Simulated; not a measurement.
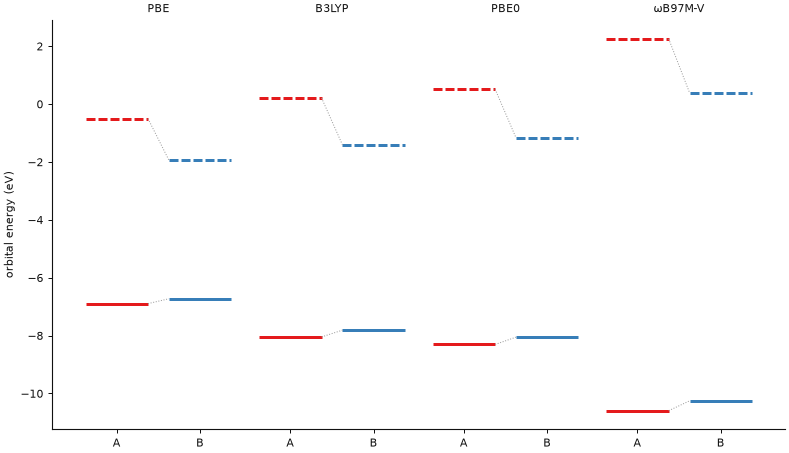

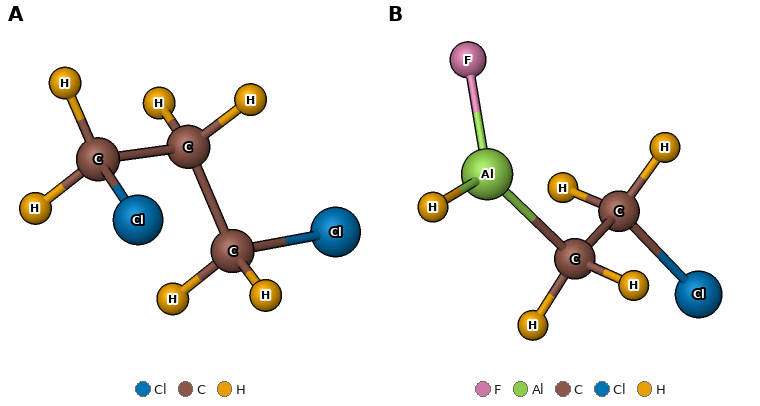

One change: A, C₃H₆Cl₂ (SMILES ClCCCCl), becomes B, C₂H₅AlClF (SMILES [F][AlH][CH2]CCl). CH₂Cl (bound through C) on C is replaced by AlHF (bound through Al). HOMO (solid) and LUMO (dashed) computed in def2-TZVPP at PBE0-D4/def2-TZVP geometries, both minima by their frequencies, gas phase. Empty levels above zero depend strongly on the basis.

> What does the change do to HOMO and LUMO?

PBE: the HOMO rises by 0.17 eV, the LUMO falls by 1.43 eV, and the separation goes from 6.39 to 4.79 eV. B3LYP: the HOMO rises by 0.23 eV, the LUMO falls by 1.62 eV, and the separation goes from 8.26 to 6.41 eV. PBE0: the HOMO rises by 0.25 eV, the LUMO falls by 1.68 eV, and the separation goes from 8.82 to 6.89 eV. ωB97M-V: the HOMO rises by 0.34 eV, the LUMO falls by 1.86 eV, and the separation goes from 12.85 to 10.65 eV.

> Do the functionals agree on the effect?

They agree on the direction for both levels; the HOMO shift lies between 0.17 and 0.34 eV and the LUMO shift between −1.86 and −1.43 eV, while the separations themselves differ by up to 6.5 eV between functionals.

Known limits of this run: one conformer of each flexible molecule.
